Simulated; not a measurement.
# Single-point calculation, with input and output: Ga$_{4}$AsP$_{3}$

- system: Ga$_{4}$AsP$_{3}$ (8 atoms in the cell)
- method: DFT, r2SCAN, plane waves, PAW

The structure was built on a prototype by a generator; it need not be a known phase. The run did not end well. The geometry comes from this level: r2SCAN. Figures and captions count atoms from 1; the log counts them from 0 in places.

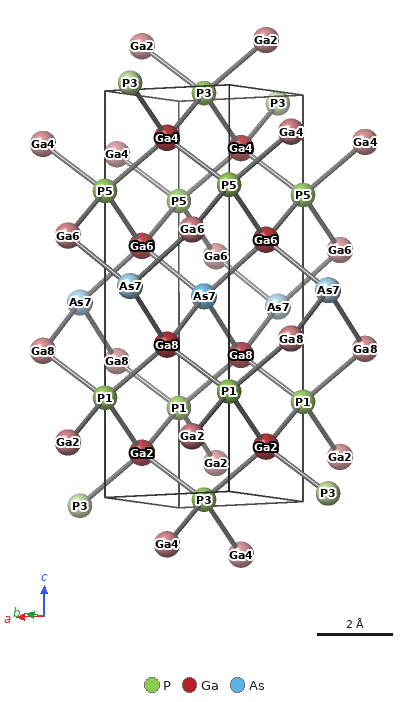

Figure 1. The input geometry (ball-and-stick view of the cell of the calculation, seen at an oblique angle; neighbours outside the cell are drawn fainter; atoms are numbered from 1 in the order of the input). An atom can appear more than once, as a periodic image.

Input file:
```yaml
crystal:
  lattice:
    - [3.8939028371, 0.0, 0.0]
    - [0.0, 3.8939028371, 0.0]
    - [0.0, 0.0, 10.9986681304]
  atoms:
    - { symbol: P, position: [0.0, 0.0, 0.2457075641] }
    - { symbol: Ga, position: [0.0, 0.5, 0.1227669783] }
    - { symbol: P, position: [0.5, 0.5, 0.0] }
    - { symbol: Ga, position: [0.5, 0.0, 0.8772330217] }
    - { symbol: P, position: [0.0, 0.0, 0.7542924359] }
    - { symbol: Ga, position: [0.0, 0.5, 0.631573043] }
    - { symbol: As, position: [0.5, 0.5, 0.5] }
    - { symbol: Ga, position: [0.5, 0.0, 0.368426957] }
kpoints:
  mp_grid: { grid: [6, 6, 2] }
hamiltonian:
  xc: r2scan
scf:
  occupations: { method: fixed }
dielectric: {}
```

Hardware: 4 threads of Arm Neoverse V1, 24 GiB of memory available, shared host.

Command:
```bash
dft run input.yaml --threads 4 --pin off --max-ram 6451MiB --backend cpu --events-out ev --progress --plain --runs-dir out
```

What the program printed:
```
Engine: dft, aarch64-unknown-linux-gnu
Pseudopotentials: kind: paw
Pseudopotential: P, paw, valence charge 5, recommended cutoff 500 eV (meta_gga), P.paw
Pseudopotential: Ga, paw, valence charge 13, recommended cutoff 500 eV (meta_gga), Ga.paw
Pseudopotential: As, paw, valence charge 15, recommended cutoff 500 eV (meta_gga), As.paw
Functional definition: r2SCAN
  parameter k0 = 0.174
  parameter k1 = 0.065
  parameter a1 = 4.9479
  exchange = r2scan_x(k0 = k0, k1 = k1, a1 = a1)
  correlation = r2scan_c
Crystal: 8 atoms, lattice volume = 166.767 Å³
Basis set: ecut = 500 eV, 4225 PW (Γ), exchange–correlation on 120×120×324 points (64 copies of the dense FFT grid, shifted against one another)
Bands: 50, of which v1, the nominal top of the filled ones, is band 41 counted from 1 (40 counted from 0)
Symmetry: 8 space group operations
k-points: 32 of 72 (irreducible under 2 space group operations, time reversal used)
Non-local potential: P, projectors of the file, l = 0: 2, l = 1: 2, l = 2: 2
Non-local potential: Ga, projectors of the file, l = 0: 2, l = 1: 2, l = 2: 3, l = 3: 1
Non-local potential: As, projectors of the file, l = 0: 2, l = 1: 2, l = 2: 3, l = 3: 1
PAW form: soft (Blöchl's): semilocal exchange-correlation on the pseudo side does not see the compensation charge
PAW frozen core: P, regenerated for the run's functional (the file was generated under x = pbe(κ = 0.804, μ = 0.2195149727645171), c = pbe(β = 0.06672455060314922))
PAW frozen core: Ga, regenerated for the run's functional (the file was generated under x = pbe(κ = 0.804, μ = 0.2195149727645171), c = pbe(β = 0.06672455060314922))
PAW frozen core: As, regenerated for the run's functional (the file was generated under x = pbe(κ = 0.804, μ = 0.2195149727645171), c = pbe(β = 0.06672455060314922))
PAW one-centre angular grid: P, 302 points (default); XC on 160 Gauss nodes
PAW one-centre angular grid: Ga, 590 points (default); XC on 160 Gauss nodes
PAW one-centre angular grid: As, 590 points (default); XC on 160 Gauss nodes
Initial density: superposition of atomic densities (neutral atoms: chi_scale 0, normalization atom), corrected by the library's trained network
Initial wavefunctions: pseudopotential atomic-orbital guess
Functional: x = r2scan, c = r2scan; τ floored in thin density (d = 2e-4 eV/Å³)
SCF iter   1: F=—  HF=-22307.111751 eV  |F-HF|=—  |Δ(HF+E_count)|=         —  Δρ=8.56e-3  dr2=7.39e-2  dr2_τ=2.59e-2  ethr=1.77e-3  ⟨swp⟩=5.4  Hψ=5396  notcnv=0  defer=178
preconditioner: auto → Resta (q_TF=auto, 2.424 Å⁻¹)  ε∞=3.7  [insulator: Δε(μ)=1.673 eV  Ē_g=14.933 eV  n_scr=48 (ndim 8)  ℏωp=24.4 eV  f_vac=0.026  ε∞_Penn≈3.7]
SCF iter   2: F=—  HF=-22307.145574 eV  |F-HF|=—  |Δ(HF+E_count)|=   3.38e-2  Δρ=2.06e-3  dr2=4.95e-3  dr2_τ=3.49e-4  ethr=9.02e-5  ⟨swp⟩=3.0  Hψ=3310  notcnv=0  defer=224
SCF iter   3: F=—  HF=-22307.143750 eV  |F-HF|=—  |Δ(HF+E_count)|=   1.82e-3  Δρ=1.90e-3  dr2=2.70e-3  dr2_τ=3.78e-5  ethr=6.03e-6  ⟨swp⟩=2.1  Hψ=2709  notcnv=0  defer=224
SCF iter   4: F=—  HF=-22307.144120 eV  |F-HF|=—  |Δ(HF+E_count)|=   3.70e-4  Δρ=2.90e-4  dr2=1.41e-4  dr2_τ=3.35e-6  ethr=3.30e-6  ⟨swp⟩=2.2  Hψ=2135  notcnv=0  defer=224
SCF iter   5: F=—  HF=-22307.144130 eV  |F-HF|=—  |Δ(HF+E_count)|=   1.04e-5  Δρ=8.11e-5  dr2=1.40e-5  dr2_τ=6.35e-7  ethr=1.72e-7  ⟨swp⟩=2.1  Hψ=2804  notcnv=0  defer=219
SCF iter   6: F=—  HF=-22307.144132 eV  |F-HF|=—  |Δ(HF+E_count)|=   1.98e-6  Δρ=3.63e-5  dr2=2.81e-6  dr2_τ=1.12e-7  ethr=1.70e-8  ⟨swp⟩=2.5  Hψ=2825  notcnv=0  defer=212
SCF iter   7: F=—  HF=-22307.144160 eV  |F-HF|=—  |Δ(HF+E_count)|=   2.72e-5  Δρ=7.50e-6  dr2=1.60e-7  dr2_τ=1.84e-9  ethr=3.42e-9  ⟨swp⟩=2.5  Hψ=2655  notcnv=0  defer=213
SCF iter   8: F=—  HF=-22307.144160 eV  |F-HF|=—  |Δ(HF+E_count)|=   5.94e-8  Δρ=4.46e-6  dr2=3.04e-8  dr2_τ=5.93e-10  ethr=1.95e-10  ⟨swp⟩=2.0  Hψ=2642  notcnv=0  defer=213
SCF iter   9: F=—  HF=-22307.144160 eV  |F-HF|=—  |Δ(HF+E_count)|=   2.39e-8  Δρ=1.02e-6  dr2=2.21e-9  dr2_τ=1.18e-10  ethr=3.71e-11  ⟨swp⟩=2.0  Hψ=2801  notcnv=0  defer=213
SCF iter  10: F=—  HF=-22307.144160 eV  |F-HF|=—  |Δ(HF+E_count)|=  5.64e-10  Δρ=2.94e-7  dr2=1.80e-10  dr2_τ=2.56e-12  ethr=2.70e-12  ⟨swp⟩=2.0  Hψ=2644  notcnv=0  defer=213
SCF iter  11: F=-22307.144160 eV  HF=-22307.144160 eV  |F-HF|=1.82e-11  |Δ(HF+E_count)|=  7.64e-11  Δρ=1.45e-7  dr2=3.24e-11  dr2_τ=4.81e-13  ethr=1.00e-12  ⟨swp⟩=11.6  Hψ=7035  notcnv=0
SCF 1 converged in 11 iterations: F = -22307.144160 eV  dr2 = 3.24e-11
  greatest PAW one-centre occupation: 0.999 electrons in one spin orbital (limit 2), on the As atom at site 6 (counted from 0), in its partial waves of l = 2
DFPT response loops at Γ: preconditioner auto → Resta (q_TF=auto, 2.424 Å⁻¹)  ε∞=5.9 (no band partly filled); β = 1.00, the filter's whole step (`scf.mixing.beta` (0.50) is not read by the response loops at its default; to damp them type it under 1.00, their step now; it binds the ground state too); Broyden in place of MSR1
── the response to a field inside a basis, on 14×14×6 k-points: an SCF that follows is theirs, and a resumed run solves both again ──
Bands: 42, of which v1, the nominal top of the filled ones, is band 41 counted from 1 (40 counted from 0)
k-points: 84 of 1176 (time reversal used)
Initial density: handed on by an earlier stage of this run
Initial wavefunctions: pseudopotential atomic-orbital guess (no wavefunctions were taken with the density)
Eigensolver: Dense (84 Hₖ)
SCF iter   1: F=—  HF=-22306.688756 eV  |F-HF|=—  |Δ(HF+E_count)|=         —  Δρ=6.70e-4  dr2=4.20e-4  dr2_τ=3.49e-5  ethr=1.00e-1
preconditioner: auto → Resta (q_TF=auto, 2.424 Å⁻¹)  ε∞=4.4  [insulator: Δε(μ)=1.828 eV  Ē_g=13.270 eV  n_scr=48 (ndim 8)  ℏωp=24.4 eV  f_vac=0.021  ε∞_Penn≈4.4]
SCF iter   2: F=—  HF=-22306.688874 eV  |F-HF|=—  |Δ(HF+E_count)|=   1.18e-4  Δρ=3.83e-4  dr2=1.35e-4  dr2_τ=4.10e-6  ethr=5.12e-7
SCF iter   3: F=—  HF=-22306.688963 eV  |F-HF|=—  |Δ(HF+E_count)|=   8.88e-5  Δρ=2.06e-4  dr2=4.63e-5  dr2_τ=9.42e-7  ethr=1.65e-7
SCF iter   4: F=—  HF=-22306.689000 eV  |F-HF|=—  |Δ(HF+E_count)|=   3.70e-5  Δρ=2.16e-5  dr2=1.02e-6  dr2_τ=1.54e-8  ethr=5.64e-8
SCF iter   5: F=—  HF=-22306.689000 eV  |F-HF|=—  |Δ(HF+E_count)|=   5.61e-7  Δρ=7.48e-6  dr2=1.07e-7  dr2_τ=2.09e-9  ethr=1.24e-9
SCF iter   6: F=-22306.689001 eV  HF=-22306.689001 eV  |F-HF|=2.73e-9  |Δ(HF+E_count)|=   3.43e-8  Δρ=3.08e-6  dr2=1.38e-8  dr2_τ=3.20e-10  ethr=1.31e-10
SCF 1 converged in 6 iterations: F = -22306.689001 eV  dr2 = 1.38e-8
DFPT response loops at Γ: preconditioner auto → Resta (q_TF=auto, 2.424 Å⁻¹)  ε∞=5.7 (no band partly filled); β = 1.00, the filter's whole step (`scf.mixing.beta` (0.50) is not read by the response loops at its default; to damp them type it under 1.00, their step now; it binds the ground state too); Broyden in place of MSR1
Step cancelled. What follows is not a result of the run: it is the report of the run's own solve, on kpoints, which converged after 11 SCF iterations.
Free energy (F): -22307.144160 eV
Harris-Foulkes:  -22307.144160 eV  (|F-HF|=1.82e-11)
Internal energy: -22307.144160 eV  (E = F + TS)
E sigma→0 (E₀):  -22307.144160 eV
Fermi energy:    7.198375 eV
--- Per-component energies (eV) ---
  E_band       = -538.265252
  E_kinetic    = 774.778709
  E_local      = -11129.709300  (includes V_loc(G=0)·N_el)
  E_nonlocal   = 1138.438935
  E_hartree    = 5337.943751
  E_xc         = -499.446344
  E_vxc        = -518.225120  (∫ρ·V_xc dr)
  E_paw        = -11591.633649  (= ΣΔE_a)
  E_vpaw       = -1504.978672  (= ΣTr[D̂ρ^β])
  E_aug_tail   = -0.000193  (compensation charges beyond the density's cutoff)
  E_vtau       = 25.542703  (kinetic-family band-sum trace: ∫τ·v_τ [+ j·A + Jᵃ·Aᵃ] dr)
  E_ewald      = -6333.173855
  E_core_change = -4.342214  (= ΣΔE_core)
  E_smearing   = -0.000000  (= −TS)
  E_closure    = -0.000000  (closes the sum)
  Σ components = -22307.144160   (vs F -22307.144160, Δ=0.00e0)
--- Band table (eV; the first three rows and the last of 32) ---
  k-point 0: bands = ["-28.3422", "-28.3422", "-28.3359", "-28.3321", "-28.3215", "-8.0180", "-7.9634", "-7.9531", "-7.8957", "-7.8957", "-7.8818", "-7.8627", "-7.8627", "-7.8422", "-7.8422", "-7.8283", "-7.8130", "-7.8130", "-7.8089", "-7.7887", "-7.7822", "-7.7770", "-7.7698", "-7.7579", "-7.7518", "-5.8944", "-4.8876", "-4.7730", "-2.9078", "0.2177", "3.3060", "3.3905", "4.3289", "4.3289", "5.2769", "5.2769", "5.5550", "5.5550", "7.1663", "7.1984", "7.1984", "9.0045", "9.1194", "9.1636", "9.4834", "9.7294", "11.0555", "11.2318", "11.3105", "11.3105"]
  k-point 1: bands = ["-28.3422", "-28.3422", "-28.3359", "-28.3321", "-28.3215", "-8.0120", "-7.9885", "-7.9176", "-7.8991", "-7.8938", "-7.8938", "-7.8695", "-7.8695", "-7.8340", "-7.8340", "-7.8276", "-7.8164", "-7.8164", "-7.8103", "-7.7885", "-7.7810", "-7.7774", "-7.7700", "-7.7571", "-7.7523", "-5.6511", "-5.5811", "-3.7855", "-3.6002", "1.2992", "1.3219", "4.4932", "4.4932", "4.7456", "4.7456", "5.5073", "5.6165", "6.3615", "6.3615", "6.6651", "6.6651", "8.9478", "9.0181", "9.8781", "9.9553", "10.1975", "10.6018", "10.9187", "10.9869", "12.2522"]
  k-point 2: bands = ["-28.3423", "-28.3422", "-28.3354", "-28.3319", "-28.3216", "-8.0109", "-7.9638", "-7.9559", "-7.9109", "-7.8921", "-7.8765", "-7.8655", "-7.8645", "-7.8499", "-7.8432", "-7.8259", "-7.8175", "-7.8169", "-7.8046", "-7.7893", "-7.7785", "-7.7769", "-7.7676", "-7.7596", "-7.7551", "-5.6491", "-4.6891", "-4.5726", "-2.8908", "0.3120", "2.5221", "2.5788", "3.5416", "4.5273", "5.2492", "5.2654", "5.4005", "5.5552", "5.6827", "6.4781", "7.0876", "9.2914", "10.0161", "10.1195", "10.3425", "10.7958", "11.4786", "11.5400", "11.6005", "11.8263"]
  k-point 31: bands = ["-28.3428", "-28.3428", "-28.3323", "-28.3307", "-28.3225", "-8.0226", "-8.0086", "-8.0019", "-7.9956", "-7.8488", "-7.8385", "-7.8385", "-7.8268", "-7.8268", "-7.8220", "-7.8220", "-7.8216", "-7.8020", "-7.8020", "-7.7985", "-7.7985", "-7.7741", "-7.7741", "-7.7504", "-7.7504", "-3.1076", "-2.8121", "-2.8094", "-2.7967", "0.2311", "0.2311", "0.3742", "0.3742", "3.8502", "3.8502", "3.9019", "3.9180", "3.9524", "3.9524", "4.0023", "4.1083", "9.9950", "10.1633", "10.2053", "10.3698", "10.3698", "10.3891", "10.3996", "10.3996", "16.0128"]
End of that report.
Error: SIGTERM received: cancelled by the caller after 0 completed visits to k-points in the stopped stage of the field's basis
```

What the run reported:

| quantity | value |
| --- | --- |
| outcome | stopped at the time limit |
| space group (tolerance 0.01 Å) | P-4m2 (115) |
| wall time | 4.4 min (CPU time 17 min) |
| peak memory | 2.7 GiB |

The run was cut off by its time limit, so the output is incomplete.
